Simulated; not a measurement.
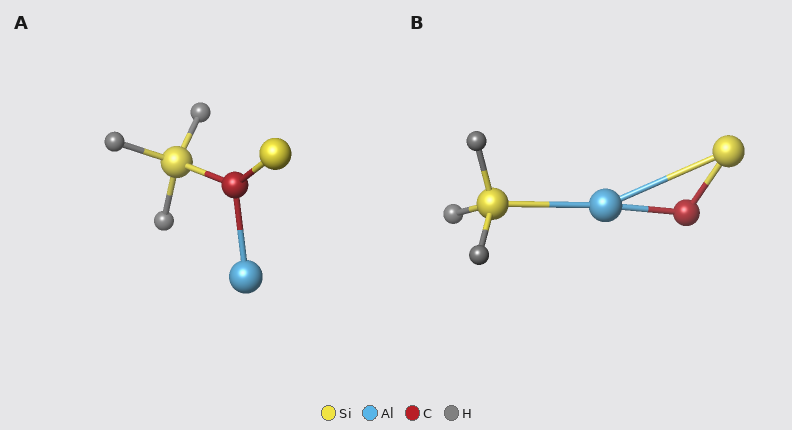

2 stationary structures of one formula. Geometries: PBE0-D4/def2-TZVP. Electronic energies: RHF-CCSD(T) (frozen core)/def2-TZVPP, without zero-point energy. No frequency run is at hand to confirm each as a minimum. Each is one conformer, not always the lowest.

> Which structure is the most stable?

A is lowest (Cs); B lies 24.9 kcal/mol above it.

Give E(B) − E(A) in kcal/mol at these levels too: RHF-CCSD(T) (frozen core)/def2-TZVPP; ωB97M-V/def2-TZVPP; B3LYP-D4/def2-TZVPP; r2SCAN-D4/def2-TZVPP; PBE-D4/def2-TZVPP; PBE0-D4/def2-TZVPP; PBE0-D4/def2-TZVP.

| level | E(B) − E(A) (kcal/mol) |
| --- | --- |
| RHF-CCSD(T) (frozen core)/def2-TZVPP | +24.9 |
| ωB97M-V/def2-TZVPP | +30.3 |
| B3LYP-D4/def2-TZVPP | +28.7 |
| r2SCAN-D4/def2-TZVPP | +22.8 |
| PBE-D4/def2-TZVPP | +24.9 |
| PBE0-D4/def2-TZVPP | +26.7 |
| PBE0-D4/def2-TZVP | +26.7 |

Run times: 14 timed runs behind this (inputs of 7 atoms) took 2.2 to 83 s of wall time each (median 5.1 s), on 2 threads of Arm Neoverse V1. The hosts were shared, so the times are rough. The program was a development build.
